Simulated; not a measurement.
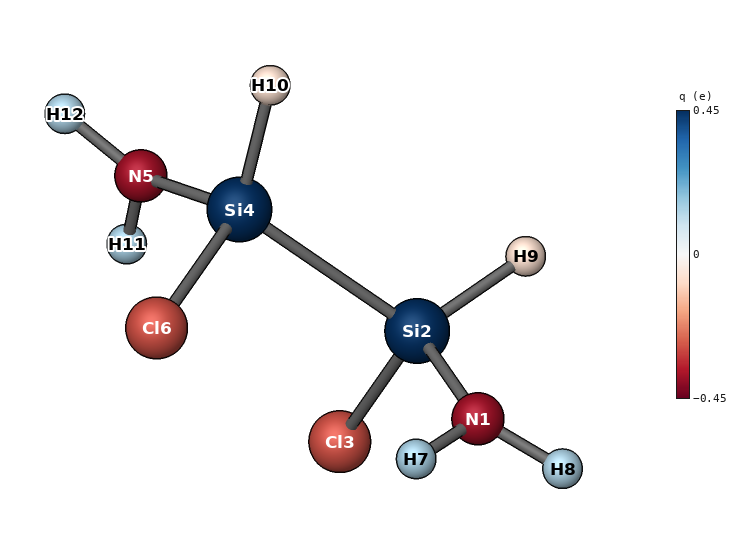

Atoms are coloured by their Mulliken charges. The computed structure is the end point of a PBE0-D4/def2-TZVP optimisation. No frequency run is at hand to confirm it as a minimum. Properties computed with RKS B3LYP-D4/def2-TZVPP.

List the Mulliken charges.

```csv
atom,value (e)
N1,−0.38
Si2,0.45
Cl3,−0.29
Si4,0.45
N5,−0.38
Cl6,−0.29
H7,0.15
H8,0.14
H9,−0.07
H10,−0.07
H11,0.15
H12,0.14
```

Mulliken values depend strongly on the basis set and can even reverse the polarity of a bond.

Time and hardware: the B3LYP-D4/def2-TZVPP single point behind this needed 6.5 s on one NVIDIA H100 GPU, with 2 threads of AMD EPYC 7R13. Shared host and GPU; development build.
